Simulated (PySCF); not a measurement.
# C$_{6}$H$_{13}$OPSi (SMILES C=CP1C[C@H](OC)[C@H]1[SiH3]): what the fields show

```xyz
22

C     3.0525   -0.9199   -0.4365
C     2.3226    0.1847   -0.4448
P     1.0242    0.5866   -1.6591
C     0.0332   -1.0029   -1.5993
C    -0.6603   -0.5594   -0.3114
O    -2.0068   -0.9550   -0.2755
C    -2.6333   -0.7436    0.9620
C    -0.3863    0.9544   -0.4641
Si   -0.1002    2.0230    1.0772
H     3.8598   -1.0662    0.2636
H     2.8716   -1.7300   -1.1245
H     2.5591    1.0005    0.2301
H     0.5760   -1.9446   -1.5587
H    -0.6836   -1.0303   -2.4204
H    -0.1303   -0.9532    0.5712
H    -3.6463   -1.1301    0.8656
H    -2.6712    0.3218    1.2192
H    -2.1118   -1.2790    1.7657
H    -1.1869    1.3816   -1.0782
H     0.8548    3.0871    0.7628
H    -1.3715    2.6161    1.5003
H     0.4242    1.1778    2.1541
```

Geometry: GFN2-xTB.

Method: PBE0/pcSseg-1, SCF density, gas phase, non-relativistic (PySCF).

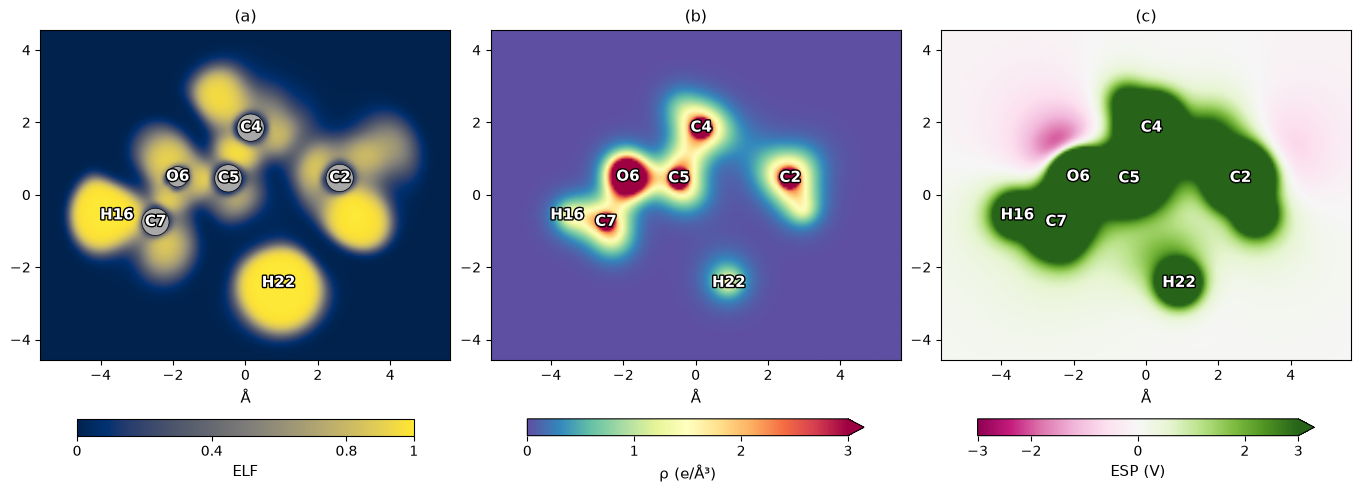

Figure 1. (a) electron localisation function; (b) total electron density; (c) electrostatic potential on the plane of atoms C4, C5 and O6. Grey discs cover the atomic cores in the ELF map.

Question: What do the fields say about this system?

Answer: Atoms in the plane: C, O and H.
C–O (1.40 Å): ρ is about 2.1 e/Å³ halfway, with its minimum of 1.8 e/Å³ about 0.5 Å from C; the ELF peaks at about 0.90 between the atoms; a polar covalent bond.
C–H (1.09 Å): the density is about 2.1 e/Å³ at the midpoint; the ELF climbs to about 1 towards the hydrogen, as it does in any bond to H; an ordinary covalent bond to hydrogen.
C–C (1.53 Å): the density is about 1.7 e/Å³ at the midpoint; the ELF peaks at about 0.95 between the atoms (localised, covalent bonding).
The ELF also peaks beside O6, away from the bonds: lone-pair regions.
In this plane, outside the dense part of the molecule, the potential is most negative (−2.0 V) near O6.

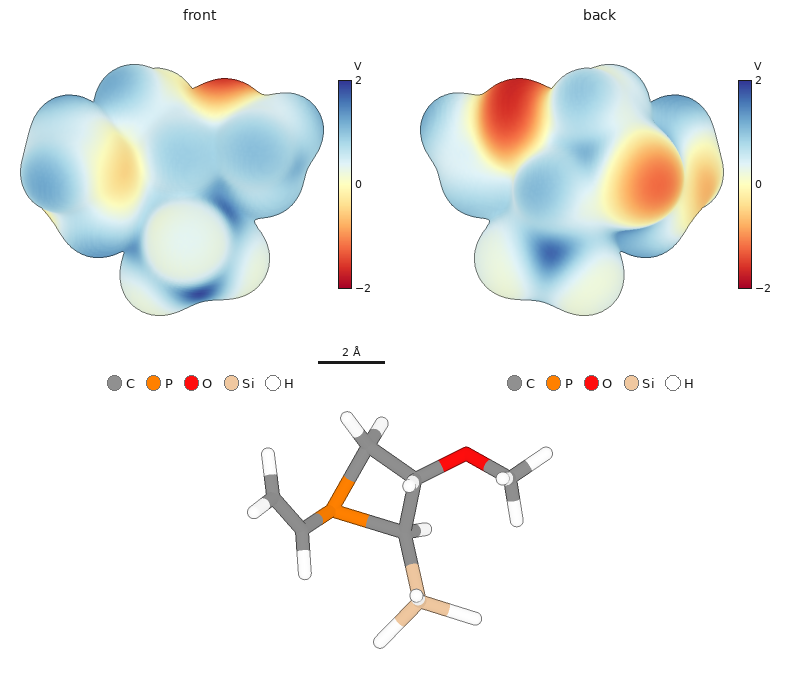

Figure 2. The electrostatic potential painted on the density surface at 0.004 e/bohr³, seen from the front and from behind; the colour scale runs from red (negative) to blue (positive). The bare structure is drawn below in the same view.

Question: Which sites attract a positive test charge, and which a negative one?

Answer: A positive charge is drawn to the negative regions and a negative charge to the positive ones. The most negative region (about −1.6 V, or −37 kcal/mol for a unit charge) lies over O6, the most positive (about +1.7 V, or +39 kcal/mol for a unit charge) over Si9. O6 is a likely acceptor of a hydrogen bond.

Question: How polar is the molecule by this calculation?

Answer: Its dipole moment is 1.59 D.

The PBE0/pcSseg-1 NMR shielding run behind this (22 atoms in its input) took 63 s of wall time on one thread of Arm Neoverse V1, with a peak memory of 1.1 GiB. The host was shared with other jobs, which can slow a run.
